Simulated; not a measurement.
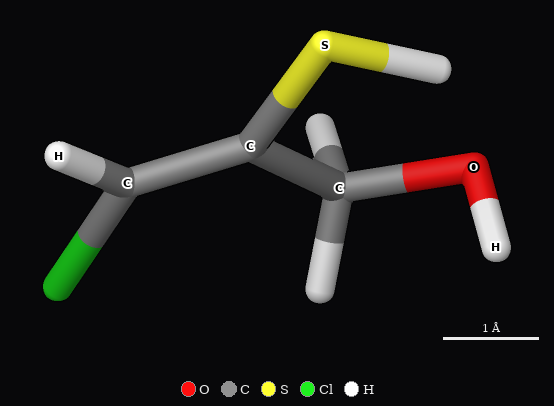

*The starting structure (stick view, seen at an oblique angle).*

**Molecular dynamics, with input and output: C3H5ClOS (part 1 of 3)**

- system: C3H5ClOS, SMILES OCC(S)=CCl
- method: RKS B3LYP/STO-3G

It belongs to a series of runs on one base structure; here: dynamics from the start.

The input
```yaml
crystal:
  periodic: [false, false, false]
  atoms:
    - { symbol: O, position_ang: [-1.173527, -1.583599, 0.076137] }
    - { symbol: C, position_ang: [-0.4004, -0.546914, -0.639709] }
    - { symbol: C, position_ang: [0.484206, 0.285664, 0.35461] }
    - { symbol: S, position_ang: [0.711024, -0.502716, 1.919635] }
    - { symbol: C, position_ang: [1.022653, 1.470957, 0.005016] }
    - { symbol: Cl, position_ang: [0.74968, 2.202823, -1.630372] }
    - { symbol: H, position_ang: [-1.995981, -1.05942, 0.396667] }
    - { symbol: H, position_ang: [0.262603, -1.093475, -1.3449] }
    - { symbol: H, position_ang: [-1.050672, 0.130565, -1.231993] }
    - { symbol: H, position_ang: [-0.209995, -1.45209, 1.474185] }
    - { symbol: H, position_ang: [1.665709, 2.091205, 0.641324] }
basis:
  gaussian: { orbitals: STO-3G }
hamiltonian:
  xc: b3lyp
md:
  timestep: 0.5
  n_steps: 266
  ensemble: nvt_nose_hoover
  temperature: 100.0
  initial_velocities: maxwell_boltzmann
  seed: 935555
  nose_hoover: { tau: 50.0, chain_length: 1 }
scf:
  lower_state_search: "off"
```

Hardware: 1 thread of Arm Neoverse V2, 24 GiB of memory available, shared host.

Launch command:
```bash
dft run input.yaml --threads 1 --pin off --max-ram 2048MiB --backend cpu --events-out ev --progress --plain --runs-dir out
```

The program's output
```
Engine: dft, aarch64-unknown-linux-gnu
Functional definition: B3LYP
  parameter a0 = 0.2
  parameter ax = 0.72
  parameter ac = 0.81
  exchange = (1 - a0 - ax)*slater_x + ax*b88_x + a0*exact_x
  correlation = (1 - ac)*vwn_rpa_c + ac*lyp_c
these checks for a lower state are left out or cut short: stability, starts, cluster_reference, orbital_swaps, neighbouring_geometries, increment
615 factors; integrals over basis functions are off by at most 1.0e-5 eV
mean field evaluation 1: about -28271.7618 eV, gradient 1.6e1 eV
mean field evaluation 2: about -28271.5967 eV, gradient 2.0e1 eV
mean field evaluation 4: about -28272.7864 eV, gradient 7.0e-1 eV
mean field evaluation 8: about -28272.7372 eV, gradient 3.5e-2 eV
mean field -28272.73723037 eV, -1039.0039292667 hartree, gradient 6.1e-6 eV, S^2 0.000000; 0 other end points of the search recorded, 0 dependent functions left out
the calculation of the forces begins
reference -28272.73743147 eV, -1039.0039366569 hartree; 32, 32 occupied and 11, 11 virtual orbitals, 615 factors
md step     0: t =     0.00 fs  T =   100.0 K  F+E_penalty+E_count = -28272.73723037 eV  E_kin = 0.116334 eV  conserved = -28272.62089638 eV  (13 SCF iters)
these checks for a lower state are left out or cut short: stability, starts, cluster_reference, orbital_swaps, neighbouring_geometries, increment
615 factors; integrals over basis functions are off by at most 1.0e-5 eV
mean field evaluation 16: about -28272.7840 eV, gradient 3.9e-1 eV
mean field -28272.73356529 eV, -1039.0037945772 hartree, gradient 3.5e-6 eV, S^2 0.000000; 0 other end points of the search recorded, 0 dependent functions left out
the calculation of the forces begins
reference -28272.73376641 eV, -1039.0038019684 hartree; 32, 32 occupied and 11, 11 virtual orbitals, 615 factors
md step     1: t =     0.50 fs  T =    96.9 K  F+E_penalty+E_count = -28272.73356529 eV  E_kin = 0.112763 eV  conserved = -28272.62080279 eV  (14 SCF iters)
[... from here on the SCF iterations and repeated set-up lines of each step are left out, up to the last step ...]
md step     2: t =     1.00 fs  T =    88.8 K  F+E_penalty+E_count = -28272.72389762 eV  E_kin = 0.103287 eV  conserved = -28272.62061173 eV  (14 SCF iters)
md step     3: t =     1.50 fs  T =    78.0 K  F+E_penalty+E_count = -28272.71114588 eV  E_kin = 0.090754 eV  conserved = -28272.62039540 eV  (14 SCF iters)
md step     4: t =     2.00 fs  T =    67.4 K  F+E_penalty+E_count = -28272.69866857 eV  E_kin = 0.078457 eV  conserved = -28272.62022139 eV  (14 SCF iters)
md step     5: t =     2.50 fs  T =    59.4 K  F+E_penalty+E_count = -28272.68918431 eV  E_kin = 0.069068 eV  conserved = -28272.62013672 eV  (14 SCF iters)
md step     6: t =     3.00 fs  T =    54.9 K  F+E_penalty+E_count = -28272.68403567 eV  E_kin = 0.063916 eV  conserved = -28272.62015466 eV  (14 SCF iters)
md step     7: t =     3.50 fs  T =    53.9 K  F+E_penalty+E_count = -28272.68295736 eV  E_kin = 0.062753 eV  conserved = -28272.62025917 eV  (14 SCF iters)
md step     8: t =     4.00 fs  T =    55.0 K  F+E_penalty+E_count = -28272.68432796 eV  E_kin = 0.063998 eV  conserved = -28272.62041025 eV  (14 SCF iters)
md step     9: t =     4.50 fs  T =    56.2 K  F+E_penalty+E_count = -28272.68580606 eV  E_kin = 0.065363 eV  conserved = -28272.62055446 eV  (14 SCF iters)
md step    10: t =     5.00 fs  T =    55.6 K  F+E_penalty+E_count = -28272.68518845 eV  E_kin = 0.064702 eV  conserved = -28272.62063575 eV  (14 SCF iters)
md step    11: t =     5.50 fs  T =    52.3 K  F+E_penalty+E_count = -28272.68129318 eV  E_kin = 0.060872 eV  conserved = -28272.62061207 eV  (14 SCF iters)
md step    12: t =     6.00 fs  T =    46.7 K  F+E_penalty+E_count = -28272.67459568 eV  E_kin = 0.054354 eV  conserved = -28272.62047684 eV  (14 SCF iters)
md step    13: t =     6.50 fs  T =    40.7 K  F+E_penalty+E_count = -28272.66728928 eV  E_kin = 0.047293 eV  conserved = -28272.62027587 eV  (14 SCF iters)
md step    14: t =     7.00 fs  T =    36.8 K  F+E_penalty+E_count = -28272.66253799 eV  E_kin = 0.042761 eV  conserved = -28272.62010059 eV  (14 SCF iters)
md step    15: t =     7.50 fs  T =    37.3 K  F+E_penalty+E_count = -28272.66305902 eV  E_kin = 0.043385 eV  conserved = -28272.62004616 eV  (14 SCF iters)
md step    16: t =     8.00 fs  T =    42.9 K  F+E_penalty+E_count = -28272.66968182 eV  E_kin = 0.049959 eV  conserved = -28272.62015312 eV  (14 SCF iters)
md step    17: t =     8.50 fs  T =    52.3 K  F+E_penalty+E_count = -28272.68074469 eV  E_kin = 0.060873 eV  conserved = -28272.62037701 eV  (14 SCF iters)
md step    18: t =     9.00 fs  T =    62.5 K  F+E_penalty+E_count = -28272.69276728 eV  E_kin = 0.072755 eV  conserved = -28272.62061420 eV  (14 SCF iters)
md step    19: t =     9.50 fs  T =    70.5 K  F+E_penalty+E_count = -28272.70201821 eV  E_kin = 0.081973 eV  conserved = -28272.62076445 eV  (14 SCF iters)
md step    20: t =    10.00 fs  T =    74.0 K  F+E_penalty+E_count = -28272.70605902 eV  E_kin = 0.086130 eV  conserved = -28272.62078114 eV  (14 SCF iters)
md step    21: t =    10.50 fs  T =    72.9 K  F+E_penalty+E_count = -28272.70449773 eV  E_kin = 0.084809 eV  conserved = -28272.62068131 eV  (14 SCF iters)
md step    22: t =    11.00 fs  T =    68.2 K  F+E_penalty+E_count = -28272.69877396 eV  E_kin = 0.079384 eV  conserved = -28272.62052124 eV  (14 SCF iters)
md step    23: t =    11.50 fs  T =    62.1 K  F+E_penalty+E_count = -28272.69131722 eV  E_kin = 0.072218 eV  conserved = -28272.62036314 eV  (14 SCF iters)
md step    24: t =    12.00 fs  T =    56.5 K  F+E_penalty+E_count = -28272.68457994 eV  E_kin = 0.065718 eV  conserved = -28272.62025191 eV  (14 SCF iters)
md step    25: t =    12.50 fs  T =    53.0 K  F+E_penalty+E_count = -28272.68031002 eV  E_kin = 0.061613 eV  conserved = -28272.62020936 eV  (13 SCF iters)
md step    26: t =    13.00 fs  T =    52.1 K  F+E_penalty+E_count = -28272.67918707 eV  E_kin = 0.060586 eV  conserved = -28272.62023653 eV  (13 SCF iters)
md step    27: t =    13.50 fs  T =    53.5 K  F+E_penalty+E_count = -28272.68078757 eV  E_kin = 0.062232 eV  conserved = -28272.62032043 eV  (13 SCF iters)
md step    28: t =    14.00 fs  T =    56.1 K  F+E_penalty+E_count = -28272.68379228 eV  E_kin = 0.065260 eV  conserved = -28272.62043709 eV  (14 SCF iters)
md step    29: t =    14.50 fs  T =    58.4 K  F+E_penalty+E_count = -28272.68638456 eV  E_kin = 0.067890 eV  conserved = -28272.62055116 eV  (14 SCF iters)
md step    30: t =    15.00 fs  T =    58.8 K  F+E_penalty+E_count = -28272.68681894 eV  E_kin = 0.068417 eV  conserved = -28272.62062050 eV  (14 SCF iters)
md step    31: t =    15.50 fs  T =    56.6 K  F+E_penalty+E_count = -28272.68408466 eV  E_kin = 0.065860 eV  conserved = -28272.62060783 eV  (14 SCF iters)
md step    32: t =    16.00 fs  T =    52.0 K  F+E_penalty+E_count = -28272.67846533 eV  E_kin = 0.060507 eV  conserved = -28272.62050200 eV  (14 SCF iters)
md step    33: t =    16.50 fs  T =    46.4 K  F+E_penalty+E_count = -28272.67167328 eV  E_kin = 0.054031 eV  conserved = -28272.62033699 eV  (14 SCF iters)
md step    34: t =    17.00 fs  T =    42.1 K  F+E_penalty+E_count = -28272.66629422 eV  E_kin = 0.048941 eV  conserved = -28272.62018837 eV  (14 SCF iters)
md step    35: t =    17.50 fs  T =    40.8 K  F+E_penalty+E_count = -28272.66462355 eV  E_kin = 0.047460 eV  conserved = -28272.62013645 eV  (14 SCF iters)
md step    36: t =    18.00 fs  T =    43.3 K  F+E_penalty+E_count = -28272.66745648 eV  E_kin = 0.050361 eV  conserved = -28272.62021479 eV  (14 SCF iters)
md step    37: t =    18.50 fs  T =    48.6 K  F+E_penalty+E_count = -28272.67358673 eV  E_kin = 0.056485 eV  conserved = -28272.62038541 eV  (13 SCF iters)
md step    38: t =    19.00 fs  T =    54.4 K  F+E_penalty+E_count = -28272.68037111 eV  E_kin = 0.063282 eV  conserved = -28272.62056382 eV  (14 SCF iters)
md step    39: t =    19.50 fs  T =    58.5 K  F+E_penalty+E_count = -28272.68499840 eV  E_kin = 0.068017 eV  conserved = -28272.62067243 eV  (14 SCF iters)
md step    40: t =    20.00 fs  T =    59.3 K  F+E_penalty+E_count = -28272.68568611 eV  E_kin = 0.068929 eV  conserved = -28272.62067797 eV  (14 SCF iters)
md step    41: t =    20.50 fs  T =    56.6 K  F+E_penalty+E_count = -28272.68222952 eV  E_kin = 0.065789 eV  conserved = -28272.62059419 eV  (14 SCF iters)
md step    42: t =    21.00 fs  T =    51.4 K  F+E_penalty+E_count = -28272.67583483 eV  E_kin = 0.059749 eV  conserved = -28272.62046089 eV  (14 SCF iters)
md step    43: t =    21.50 fs  T =    45.4 K  F+E_penalty+E_count = -28272.66852810 eV  E_kin = 0.052787 eV  conserved = -28272.62032144 eV  (14 SCF iters)
md step    44: t =    22.00 fs  T =    40.4 K  F+E_penalty+E_count = -28272.66247386 eV  E_kin = 0.047029 eV  conserved = -28272.62021140 eV  (14 SCF iters)
md step    45: t =    22.50 fs  T =    38.0 K  F+E_penalty+E_count = -28272.65939645 eV  E_kin = 0.044183 eV  conserved = -28272.62015608 eV  (14 SCF iters)
md step    46: t =    23.00 fs  T =    38.8 K  F+E_penalty+E_count = -28272.66016664 eV  E_kin = 0.045118 eV  conserved = -28272.62016900 eV  (14 SCF iters)
md step    47: t =    23.50 fs  T =    42.7 K  F+E_penalty+E_count = -28272.66457777 eV  E_kin = 0.049642 eV  conserved = -28272.62025057 eV  (14 SCF iters)
md step    48: t =    24.00 fs  T =    48.6 K  F+E_penalty+E_count = -28272.67134627 eV  E_kin = 0.056502 eV  conserved = -28272.62038335 eV  (14 SCF iters)
md step    49: t =    24.50 fs  T =    54.7 K  F+E_penalty+E_count = -28272.67839775 eV  E_kin = 0.063666 eV  conserved = -28272.62053062 eV  (14 SCF iters)
md step    50: t =    25.00 fs  T =    59.2 K  F+E_penalty+E_count = -28272.68346019 eV  E_kin = 0.068912 eV  conserved = -28272.62064048 eV  (14 SCF iters)
md step    51: t =    25.50 fs  T =    60.7 K  F+E_penalty+E_count = -28272.68487852 eV  E_kin = 0.070622 eV  conserved = -28272.62066216 eV  (14 SCF iters)
md step    52: t =    26.00 fs  T =    58.9 K  F+E_penalty+E_count = -28272.68238601 eV  E_kin = 0.068537 eV  conserved = -28272.62057269 eV  (14 SCF iters)
md step    53: t =    26.50 fs  T =    55.1 K  F+E_penalty+E_count = -28272.67742693 eV  E_kin = 0.064059 eV  conserved = -28272.62040057 eV  (14 SCF iters)
md step    54: t =    27.00 fs  T =    51.4 K  F+E_penalty+E_count = -28272.67268971 eV  E_kin = 0.059792 eV  conserved = -28272.62022450 eV  (14 SCF iters)
md step    55: t =    27.50 fs  T =    50.2 K  F+E_penalty+E_count = -28272.67089281 eV  E_kin = 0.058370 eV  conserved = -28272.62013588 eV  (13 SCF iters)
md step    56: t =    28.00 fs  T =    52.5 K  F+E_penalty+E_count = -28272.67339979 eV  E_kin = 0.061126 eV  conserved = -28272.62018273 eV  (14 SCF iters)
md step    57: t =    28.50 fs  T =    57.9 K  F+E_penalty+E_count = -28272.67948592 eV  E_kin = 0.067379 eV  conserved = -28272.62033913 eV  (14 SCF iters)
md step    58: t =    29.00 fs  T =    64.3 K  F+E_penalty+E_count = -28272.68671060 eV  E_kin = 0.074782 eV  conserved = -28272.62052516 eV  (14 SCF iters)
md step    59: t =    29.50 fs  T =    69.2 K  F+E_penalty+E_count = -28272.69212239 eV  E_kin = 0.080466 eV  conserved = -28272.62065621 eV  (14 SCF iters)
md step    60: t =    30.00 fs  T =    70.7 K  F+E_penalty+E_count = -28272.69356351 eV  E_kin = 0.082306 eV  conserved = -28272.62068490 eV  (14 SCF iters)
md step    61: t =    30.50 fs  T =    68.5 K  F+E_penalty+E_count = -28272.69044123 eV  E_kin = 0.079688 eV  conserved = -28272.62061119 eV  (14 SCF iters)
md step    62: t =    31.00 fs  T =    63.2 K  F+E_penalty+E_count = -28272.68377705 eV  E_kin = 0.073577 eV  conserved = -28272.62046988 eV  (14 SCF iters)
md step    63: t =    31.50 fs  T =    56.8 K  F+E_penalty+E_count = -28272.67570389 eV  E_kin = 0.066047 eV  conserved = -28272.62030800 eV  (14 SCF iters)
md step    64: t =    32.00 fs  T =    51.2 K  F+E_penalty+E_count = -28272.66871801 eV  E_kin = 0.059544 eV  conserved = -28272.62017294 eV  (14 SCF iters)
md step    65: t =    32.50 fs  T =    48.3 K  F+E_penalty+E_count = -28272.66492439 eV  E_kin = 0.056148 eV  conserved = -28272.62010163 eV  (14 SCF iters)
md step    66: t =    33.00 fs  T =    49.0 K  F+E_penalty+E_count = -28272.66544256 eV  E_kin = 0.056978 eV  conserved = -28272.62011386 eV  (13 SCF iters)
md step    67: t =    33.50 fs  T =    53.2 K  F+E_penalty+E_count = -28272.67007602 eV  E_kin = 0.061863 eV  conserved = -28272.62020999 eV  (13 SCF iters)
md step    68: t =    34.00 fs  T =    59.6 K  F+E_penalty+E_count = -28272.67731148 eV  E_kin = 0.069331 eV  conserved = -28272.62036617 eV  (14 SCF iters)
md step    69: t =    34.50 fs  T =    66.2 K  F+E_penalty+E_count = -28272.68470218 eV  E_kin = 0.076992 eV  conserved = -28272.62053586 eV  (14 SCF iters)
md step    70: t =    35.00 fs  T =    70.7 K  F+E_penalty+E_count = -28272.68961491 eV  E_kin = 0.082268 eV  conserved = -28272.62065739 eV  (14 SCF iters)
md step    71: t =    35.50 fs  T =    71.6 K  F+E_penalty+E_count = -28272.69019568 eV  E_kin = 0.083340 eV  conserved = -28272.62067489 eV  (14 SCF iters)
md step    72: t =    36.00 fs  T =    68.7 K  F+E_penalty+E_count = -28272.68622150 eV  E_kin = 0.079979 eV  conserved = -28272.62056794 eV  (14 SCF iters)
md step    73: t =    36.50 fs  T =    63.5 K  F+E_penalty+E_count = -28272.67938478 eV  E_kin = 0.073816 eV  conserved = -28272.62037501 eV  (14 SCF iters)
md step    74: t =    37.00 fs  T =    58.2 K  F+E_penalty+E_count = -28272.67267504 eV  E_kin = 0.067743 eV  conserved = -28272.62018747 eV  (14 SCF iters)
md step    75: t =    37.50 fs  T =    55.5 K  F+E_penalty+E_count = -28272.66897557 eV  E_kin = 0.064552 eV  conserved = -28272.62010363 eV  (14 SCF iters)
md step    76: t =    38.00 fs  T =    56.3 K  F+E_penalty+E_count = -28272.66957274 eV  E_kin = 0.065508 eV  conserved = -28272.62016753 eV  (14 SCF iters)
md step    77: t =    38.50 fs  T =    59.9 K  F+E_penalty+E_count = -28272.67348317 eV  E_kin = 0.069692 eV  conserved = -28272.62033981 eV  (14 SCF iters)
md step    78: t =    39.00 fs  T =    64.1 K  F+E_penalty+E_count = -28272.67803022 eV  E_kin = 0.074535 eV  conserved = -28272.62052544 eV  (14 SCF iters)
md step    79: t =    39.50 fs  T =    66.3 K  F+E_penalty+E_count = -28272.68027173 eV  E_kin = 0.077179 eV  conserved = -28272.62063394 eV  (14 SCF iters)
md step    80: t =    40.00 fs  T =    65.2 K  F+E_penalty+E_count = -28272.67839543 eV  E_kin = 0.075833 eV  conserved = -28272.62062488 eV  (14 SCF iters)
md step    81: t =    40.50 fs  T =    60.6 K  F+E_penalty+E_count = -28272.67239032 eV  E_kin = 0.070443 eV  conserved = -28272.62051345 eV  (14 SCF iters)
md step    82: t =    41.00 fs  T =    53.8 K  F+E_penalty+E_count = -28272.66386566 eV  E_kin = 0.062546 eV  conserved = -28272.62034872 eV  (14 SCF iters)
md step    83: t =    41.50 fs  T =    46.9 K  F+E_penalty+E_count = -28272.65531840 eV  E_kin = 0.054574 eV  conserved = -28272.62018688 eV  (14 SCF iters)
md step    84: t =    42.00 fs  T =    42.1 K  F+E_penalty+E_count = -28272.64925245 eV  E_kin = 0.048992 eV  conserved = -28272.62007368 eV  (14 SCF iters)
md step    85: t =    42.50 fs  T =    40.9 K  F+E_penalty+E_count = -28272.64743635 eV  E_kin = 0.047563 eV  conserved = -28272.62003766 eV  (14 SCF iters)
md step    86: t =    43.00 fs  T =    43.7 K  F+E_penalty+E_count = -28272.65043420 eV  E_kin = 0.050876 eV  conserved = -28272.62008692 eV  (14 SCF iters)
md step    87: t =    43.50 fs  T =    50.0 K  F+E_penalty+E_count = -28272.65746259 eV  E_kin = 0.058191 eV  conserved = -28272.62020930 eV  (14 SCF iters)
md step    88: t =    44.00 fs  T =    58.1 K  F+E_penalty+E_count = -28272.66658660 eV  E_kin = 0.067631 eV  conserved = -28272.62037162 eV  (14 SCF iters)
md step    89: t =    44.50 fs  T =    65.9 K  F+E_penalty+E_count = -28272.67524884 eV  E_kin = 0.076695 eV  conserved = -28272.62052491 eV  (14 SCF iters)
md step    90: t =    45.00 fs  T =    71.4 K  F+E_penalty+E_count = -28272.68105170 eV  E_kin = 0.083028 eV  conserved = -28272.62061506 eV  (14 SCF iters)
md step    91: t =    45.50 fs  T =    73.3 K  F+E_penalty+E_count = -28272.68260257 eV  E_kin = 0.085248 eV  conserved = -28272.62060317 eV  (14 SCF iters)
md step    92: t =    46.00 fs  T =    71.8 K  F+E_penalty+E_count = -28272.68010195 eV  E_kin = 0.083526 eV  conserved = -28272.62048902 eV  (14 SCF iters)
md step    93: t =    46.50 fs  T =    68.4 K  F+E_penalty+E_count = -28272.67532274 eV  E_kin = 0.079559 eV  conserved = -28272.62032266 eV  (14 SCF iters)
md step    94: t =    47.00 fs  T =    65.2 K  F+E_penalty+E_count = -28272.67082320 eV  E_kin = 0.075815 eV  conserved = -28272.62018833 eV  (14 SCF iters)
md step    95: t =    47.50 fs  T =    63.9 K  F+E_penalty+E_count = -28272.66866096 eV  E_kin = 0.074288 eV  conserved = -28272.62015754 eV  (14 SCF iters)
md step    96: t =    48.00 fs  T =    64.9 K  F+E_penalty+E_count = -28272.66930119 eV  E_kin = 0.075451 eV  conserved = -28272.62024358 eV  (14 SCF iters)
md step    97: t =    48.50 fs  T =    67.1 K  F+E_penalty+E_count = -28272.67140572 eV  E_kin = 0.078037 eV  conserved = -28272.62039140 eV  (14 SCF iters)
md step    98: t =    49.00 fs  T =    68.6 K  F+E_penalty+E_count = -28272.67264393 eV  E_kin = 0.079803 eV  conserved = -28272.62051675 eV  (14 SCF iters)
md step    99: t =    49.50 fs  T =    67.7 K  F+E_penalty+E_count = -28272.67096523 eV  E_kin = 0.078742 eV  conserved = -28272.62055915 eV  (13 SCF iters)
md step   100: t =    50.00 fs  T =    63.6 K  F+E_penalty+E_count = -28272.66554840 eV  E_kin = 0.074017 eV  conserved = -28272.62050853 eV  (13 SCF iters)
md step   101: t =    50.50 fs  T =    56.9 K  F+E_penalty+E_count = -28272.65700842 eV  E_kin = 0.066184 eV  conserved = -28272.62039532 eV  (13 SCF iters)
md step   102: t =    51.00 fs  T =    48.8 K  F+E_penalty+E_count = -28272.64697783 eV  E_kin = 0.056812 eV  conserved = -28272.62026295 eV  (13 SCF iters)
md step   103: t =    51.50 fs  T =    41.1 K  F+E_penalty+E_count = -28272.63744751 eV  E_kin = 0.047849 eV  conserved = -28272.62014824 eV  (13 SCF iters)
md step   104: t =    52.00 fs  T =    35.3 K  F+E_penalty+E_count = -28272.63017805 eV  E_kin = 0.041045 eV  conserved = -28272.62007342 eV  (13 SCF iters)
md step   105: t =    52.50 fs  T =    32.3 K  F+E_penalty+E_count = -28272.62631403 eV  E_kin = 0.037553 eV  conserved = -28272.62005143 eV  (13 SCF iters)
md step   106: t =    53.00 fs  T =    32.4 K  F+E_penalty+E_count = -28272.62618763 eV  E_kin = 0.037736 eV  conserved = -28272.62008169 eV  (13 SCF iters)
md step   107: t =    53.50 fs  T =    35.4 K  F+E_penalty+E_count = -28272.62930825 eV  E_kin = 0.041145 eV  conserved = -28272.62015507 eV  (14 SCF iters)
md step   108: t =    54.00 fs  T =    40.1 K  F+E_penalty+E_count = -28272.63450997 eV  E_kin = 0.046658 eV  conserved = -28272.62025231 eV  (13 SCF iters)
md step   109: t =    54.50 fs  T =    45.4 K  F+E_penalty+E_count = -28272.64025693 eV  E_kin = 0.052779 eV  conserved = -28272.62034691 eV  (13 SCF iters)
```

Cost: the B3LYP/STO-3G dynamics run behind this (11 atoms in its input) needed 8.1 min of wall time on one thread of Arm Neoverse V2. The machine was shared, and the program was a development build.
